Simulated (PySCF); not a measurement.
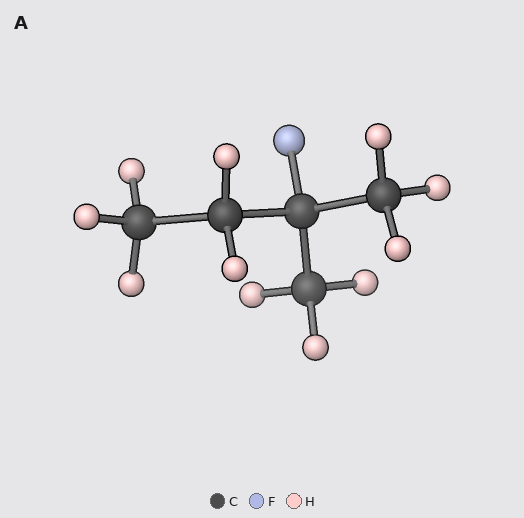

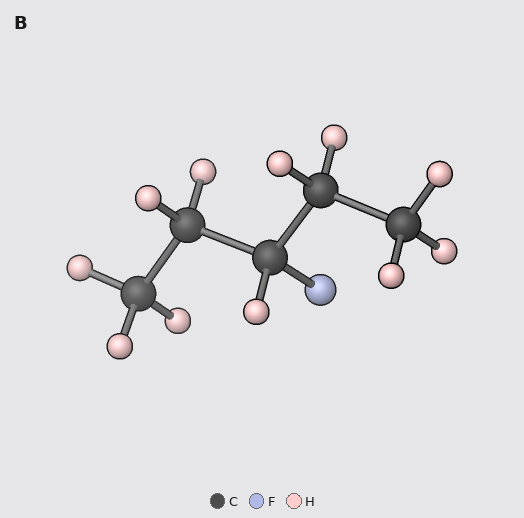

2 stationary structures of one formula. Geometries: PBE0-D3(BJ)/def2-SVP. Electronic energies: PBE0-D3(BJ)/def2-SVP (PySCF 2.14.0), without zero-point energy. No frequency run is at hand to confirm each as a minimum. Each is one conformer, not always the lowest.

Question: How are they related?

Answer: They are constitutional isomers of C5H11F: A `CCC(C)(C)F`, B `CCC(F)CC`.

Question: Which is lowest in energy, and by how much?

Answer: A is lowest; B lies 0.119 eV above it.

Cost: of two timed runs behind this (PBE0-D3(BJ)/def2-SVP geometry optimisation; inputs of 17 atoms), the shorter needed 19 s of wall time and the longer 33 s, on one thread (processor not recorded).
